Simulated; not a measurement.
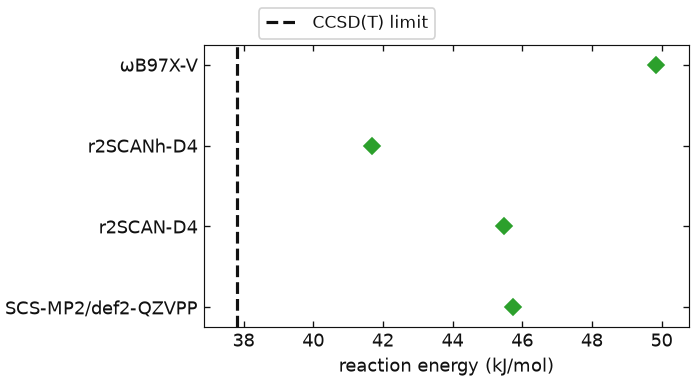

Electronic reaction energy of InH₂F ([F][InH2]) + Si₂H₆ ([SiH3][SiH3]) → InSi₂H₇ ([SiH3][SiH2][InH2]) + HF (F) (SMILES in brackets) at several levels (functionals in def2-TZVPP unless a basis is named), isolated molecules at PBE0-D4 triple-zeta geometries, minima by their frequencies, no zero-point or thermal terms. The line is frozen-core CCSD(T) at the basis limit (MP2 extrapolated from triple and quadruple zeta, plus CCSD(T) less MP2 in a smaller set). The distance of SCS-MP2/def2-QZVPP to the limit includes basis error. Core potentials past Kr.

Question: What do zero-point energy and temperature add?

Answer: Zero-point change 1.0 kJ/mol; at 298.15 K and 1 bar the CCSD(T) limit plus thermal terms gives an enthalpy of reaction of 43.2 and a free energy of 38.6 kJ/mol (harmonic PBE0-D4 modes, ideal gas).

Question: Give the values.

Answer:
| level | kJ/mol | less CCSD(T) limit |
| --- | --- | --- |
| ωB97X-V | 49.8 | 12.0 |
| r2SCANh-D4 | 41.7 | 3.9 |
| r2SCAN-D4 | 45.5 | 7.7 |
| SCS-MP2/def2-QZVPP | 45.7 | 7.9 |
| CCSD(T) limit | 37.8 | 0.0 |

Known limits of this run: outer-core shells are correlated without core-valence functions, which makes the correlated values less sure; spin-orbit coupling is left out, and with In it can shift these values.
